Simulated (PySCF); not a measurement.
**C6H9O (doublet): density, localisation and related maps**

```yaml
atoms:
  - { symbol: C, position_ang: [2.6696, 0.6099, -0.1608] }
  - { symbol: C, position_ang: [1.6766, -0.1601, -0.5818] }
  - { symbol: C, position_ang: [0.6302, -0.6997, 0.2902] }
  - { symbol: C, position_ang: [-0.1257, -1.9323, -0.0035] }
  - { symbol: C, position_ang: [-0.8214, -0.6966, -0.2910] }
  - { symbol: O, position_ang: [-1.9091, -0.3105, 0.4783] }
  - { symbol: C, position_ang: [-2.2706, 1.0419, 0.3146] }
  - { symbol: H, position_ang: [2.7748, 0.8845, 0.8758] }
  - { symbol: H, position_ang: [3.4199, 0.9853, -0.8345] }
  - { symbol: H, position_ang: [1.5912, -0.4218, -1.6283] }
  - { symbol: H, position_ang: [0.7709, -0.4599, 1.3432] }
  - { symbol: H, position_ang: [-0.4156, -2.6721, 0.7158] }
  - { symbol: H, position_ang: [-0.8666, -0.3360, -1.3192] }
  - { symbol: H, position_ang: [-3.1376, 1.2073, 0.9510] }
  - { symbol: H, position_ang: [-1.4584, 1.7115, 0.6195] }
  - { symbol: H, position_ang: [-2.5358, 1.2575, -0.7273] }
```

Geometry: GFN2-xTB.

These are results of UKS B3LYP, pcH-1 on C H O, non-relativistic, mean-field spin-orbit, GIAO (PySCF 2.14.0, density-fitted response routines), not measurements.

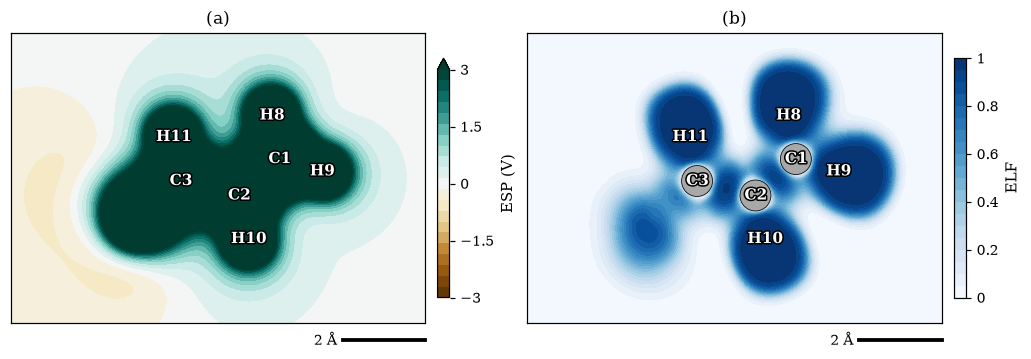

Figure 1. (a) electrostatic potential; (b) electron localisation function on the plane of atoms C2, C1 and H9. Grey discs cover the atomic cores in the ELF map.

Describe what can be read from this map.

Answer. Atoms in the plane: C and H.
C–C (1.33 Å): the ELF peaks at about 0.95 between the atoms: a multiple bond.
C–H (1.08 Å): the ELF climbs to about 1 towards the hydrogen, as it does in any bond to H: a covalent bond by its length.
C–C (1.47 Å): the ELF peaks at about 0.95 between the atoms (a shared electron pair).
In this plane, outside the dense part of the molecule, the potential is most negative (−0.5 V) near C4, which lies off the plane.

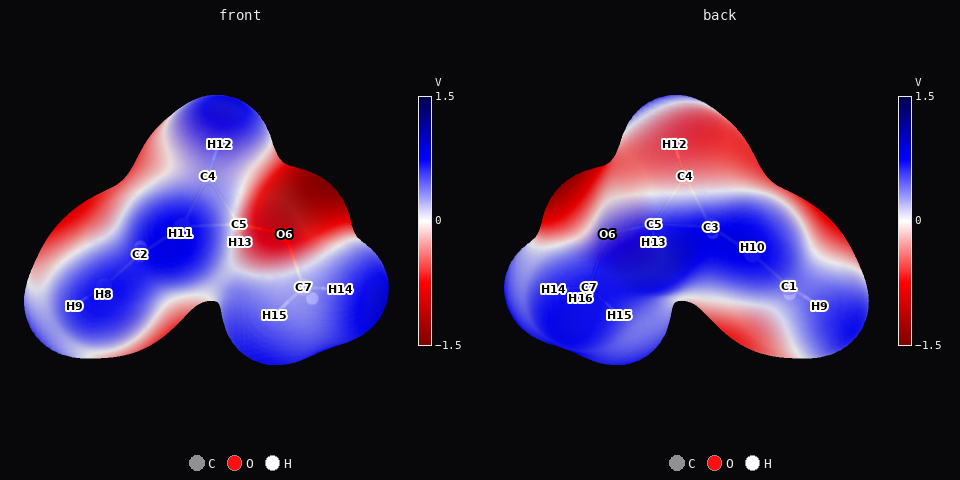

Figure 2. The molecular electrostatic potential painted on the density surface at 0.002 e/bohr³, seen from the front and from behind; red is negative and blue positive.

Where is the surface potential most negative and most positive?

Answer. The most negative region (about −1.4 V) lies over O6, the most positive (about +0.9 V) over H13. O6 is a likely acceptor of a hydrogen bond.

Time and hardware: the PySCF run behind this (16 atoms in its input) took 59 s of wall time on one thread of Arm Neoverse V1, with a peak memory of 0.96 GiB. The host was shared, so the time is rough.
